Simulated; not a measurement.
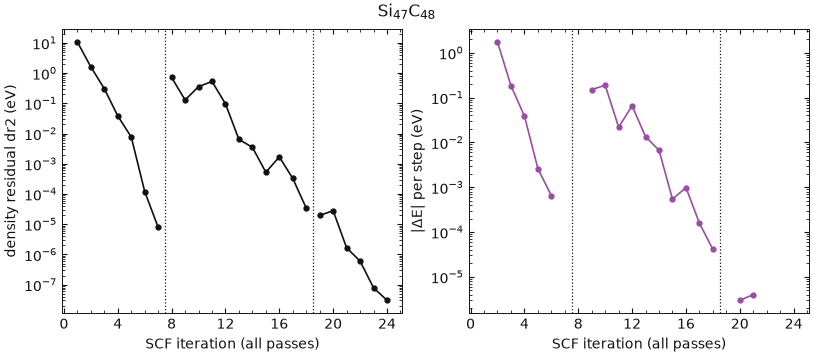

The plot shows the SCF iterations of a calculation: density residual dr2, step-to-step change of the Harris–Foulkes energy. The run starts with a semilocal functional; after that each stretch between dotted lines is one SCF of the hybrid functional between two exact rebuilds of the exchange operator by the outer loop. Energy differences below 3 × 10⁻⁶ eV aren't drawn. The starting density is a sum of atomic densities corrected by a trained network. The program stopped passes 1 and 2 early, since the exchange operator was about to change.

- system: Si₄₇C₄₈ (defect cell, 95 atoms in the cell, total charge +2)
- method: unnamed code, DFT, HSE06, PAW, plane waves; cutoff 420 eV, 1×1×1 k-mesh

Did the calculation converge?

Answer. The run converged; it took 24 iterations in all. There are 3 passes, of 7, 11 and 6 iterations. In pass 2, the residual falls unevenly and jumps up by a factor of two or more twice on the way down.

Read the residual at the first and at the last step drawn.

Answer. It starts near 10 and ends near 3 × 10⁻⁸ eV.

Time and hardware: the HSE06 single point behind this (95 atoms in its input) took 27 s on one NVIDIA H100 GPU, with 4 threads of AMD EPYC 7R13. The host was shared with other jobs. The program was a development build.
